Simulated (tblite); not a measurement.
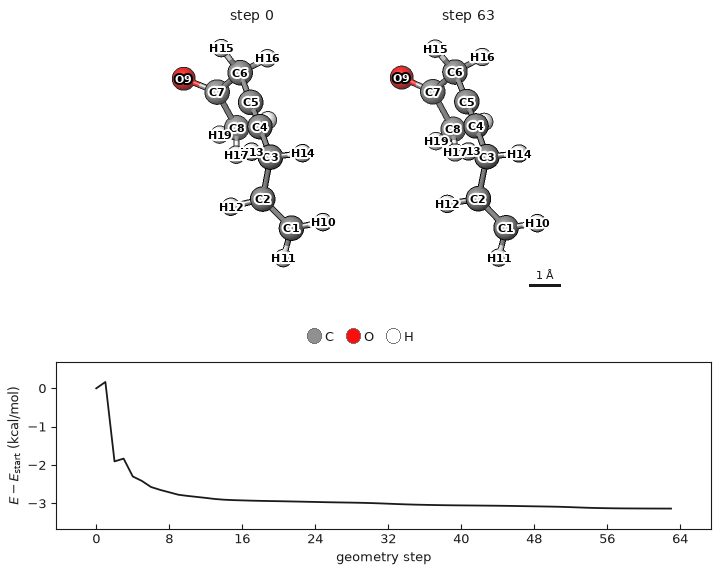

First and last geometry of a relaxation of C₈H₁₀O, with the history of the run. A ball-and-stick model, seen from a free direction.

Computed with GFN2-xTB geometry optimisation, gas phase in tblite 0.8.0. 

### Read the history and describe the run.

It converged. The largest moves after the best rigid fit, 0.29 Å, are those of H atoms. By element the largest moves are H 0.29 Å, C 0.14 Å, O 0.12 Å. Some distances before and after: C–C 1.485 → 1.452 Å, C–O 1.232 → 1.203 Å, C–C 1.347 → 1.319 Å, C–H 1.098 → 1.083 Å. Bond angles that change, for instance: H–C–H 110.7° → 107.7°, C–C–C 117.6° → 114.7°, C–C–O 121.0° → 123.5°. Over 63 geometry steps the energy falls by 3.13 kcal/mol.

Time and hardware: the GFN2-xTB geometry optimisation behind this (19 atoms in its input) took 0.5 s of wall time on one thread of AMD EPYC 7R13, with a peak memory of 0.18 GiB. The host was shared with other jobs.
